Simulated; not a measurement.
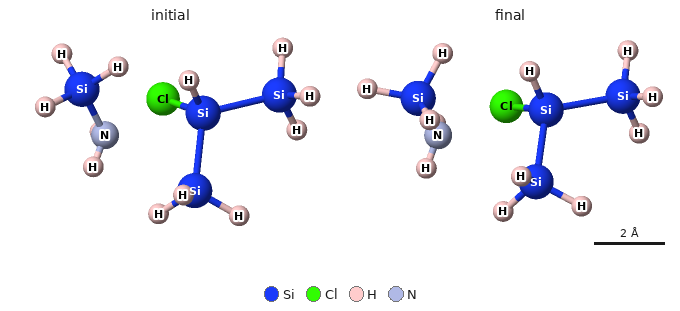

The structure of Si₄NH₁₂Cl before (left) and after (right) a relaxation, at one scale.

Style: ball-and-stick. Shown at a tilt.

The run was meant to prepare an end point of a later path (reaction) calculation, from a guessed geometry; whether the relaxed structure still is that end point isn't judged here.

The calculation used RKS PBE0/6-31G* in the program. Set-up: no spin polarisation; force threshold 0.03 eV/Å; at most 50 steps.

Describe what moved and what it gained.

Answer. The energy falls by 0.107 eV in 32 geometry steps. The largest force component goes from 0.73 to 0.019 eV/Å. The largest move after the best rigid fit is that of an H atom, 1.87 Å. By element the largest moves are H 1.87 Å, Si 0.36 Å, Cl 0.34 Å, N 0.22 Å. Among the contacts that change: Cl–Si 2.124 → 2.104 Å, H–N 1.035 → 1.016 Å, N–Si 1.762 → 1.748 Å, Si–Si 2.350 → 2.344 Å. Bond angles that change, for instance: N–Si–H 110.0° → 115.8°, N–Si–H 111.3° → 107.5°, Si–N–H 113.8° → 116.7°. Among other motions, groups turn about N–Si by about 55°. The run took 2.2 min on 4 threads of Arm Neoverse V1, on a shared host, peak memory 0.41 GiB.

Limits of the set-up: the start holds two separate molecules, 2.6 Å apart at their closest, whose relative position is a soft coordinate and is computed without a dispersion correction.
